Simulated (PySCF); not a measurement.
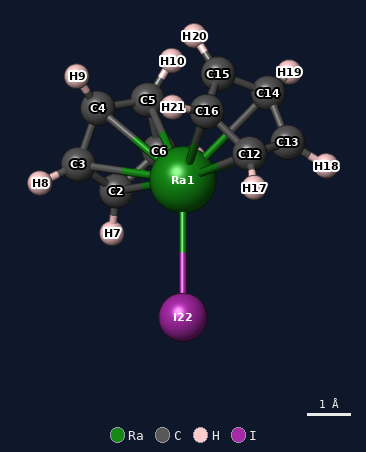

C$_{10}$H$_{10}$IRa (charge −1), before the relaxation. Style: ball-and-stick. Shown from a free direction.

Level of theory: RKS PBE, Ra CRENBL with ECP78, C def2-SVP, H def2-SVP, I def2-SVP with ECP28; non-relativistic Hamiltonian with scalar-relativistic core potentials; density fitting (PySCF).

Input
```
mol = gto.M(atom='''
Ra     0.00000    -0.00000     0.53830
C      2.92790    -0.31320     0.71710
C      2.69670     1.01480     1.17140
C      2.05230     0.94030     2.43730
C      1.88530    -0.43360     2.76540
C      2.42650    -1.20830     1.70220
H      3.45000    -0.59530    -0.19860
H      3.01050     1.92890     0.66500
H      1.78570     1.78740     3.07130
H      1.46830    -0.82420     3.69500
H      2.49690    -2.29680     1.67410
C     -2.92790     0.31320     0.71710
C     -2.69670    -1.01480     1.17140
C     -2.05230    -0.94030     2.43730
C     -1.88530     0.43360     2.76540
C     -2.42650     1.20830     1.70220
H     -3.45000     0.59530    -0.19860
H     -3.01050    -1.92890     0.66500
H     -1.78570    -1.78740     3.07130
H     -1.46830     0.82420     3.69500
H     -2.49690     2.29680     1.67410
I     -0.00000     0.00000    -2.76320''',
    basis={'Ra': 'CRENBL', 'C': 'def2-SVP', 'H': 'def2-SVP', 'I': 'def2-SVP'},
    ecp={'Ra': 'CRENBL', 'I': 'def2-SVP'},
    charge=-1, spin=0)
mf = dft.RKS(mol, xc='PBE')
mf.grids.atom_grid = (50, 194)  # f atoms: at least (60, 302), unpruned
mf = mf.density_fit()  # Ra AutoAux, C def2-universal-JKFIT, H def2-universal-JKFIT, I def2-universal-JKFIT
mf.conv_tol = 1e-08; mf.max_cycle = 55
mf.kernel(dm0)
# quasi-Newton relaxation in Cartesian coordinates to a largest gradient under 0.00045 Eh/bohr, steps kept in the point group
```

Command:
```bash
OMP_NUM_THREADS=4 python run.py
```

Predict the outcome.

The largest move after the best rigid fit is that of I22, 0.29 Å. By element the largest moves are I 0.29 Å, C 0.19 Å, H 0.19 Å, Ra 0.13 Å. Some distances before and after: Ra1–C12 2.950 → 3.153 Å, Ra1–I22 3.301 → 3.461 Å, C12–H17 1.091 → 1.100 Å, C12–C16 1.422 → 1.426 Å. Among the angles between lasting bonds that change: Ra1–C15–H20 116.8° → 113.9°, Ra1–C4–H9 116.8° → 114.6°. Over 11 geometry steps the energy falls by 0.421 eV. The largest force component goes from 1.1 to 0.016 eV/Å. The run took 2.9 min on 4 threads of Intel(R) Xeon(R) 6975P-C (Granite Rapids) (shared host), peak memory 3.4 GiB.

The structure at the end:

```xyz
22

Ra    0.0000    0.0000    0.4093
C     3.1196   -0.3103    0.7505
C     2.8746    1.0172    1.2050
C     2.1976    0.9374    2.4594
C     2.0252   -0.4402    2.7796
C     2.5913   -1.2115    1.7217
H     3.6388   -0.5888   -0.1778
H     3.1915    1.9399    0.6959
H     1.9014    1.7874    3.0925
H     1.5605   -0.8365    3.6944
H     2.6585   -2.3099    1.6880
C    -3.1196    0.3103    0.7505
C    -2.8746   -1.0172    1.2050
C    -2.1976   -0.9374    2.4594
C    -2.0252    0.4402    2.7796
C    -2.5913    1.2115    1.7217
H    -3.6388    0.5888   -0.1778
H    -3.1915   -1.9399    0.6959
H    -1.9014   -1.7874    3.0925
H    -1.5605    0.8365    3.6944
H    -2.6585    2.3099    1.6880
I     0.0000    0.0000   -3.0521
```

The end point in the same view:

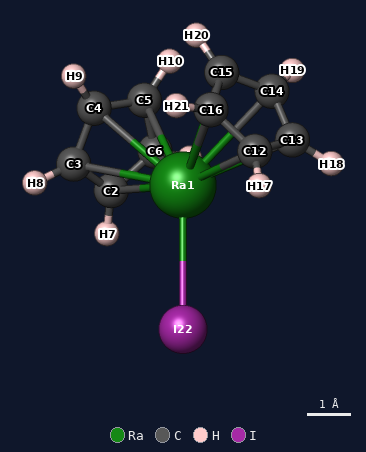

Limits of the set-up: the basis has no diffuse functions, which an anion needs.
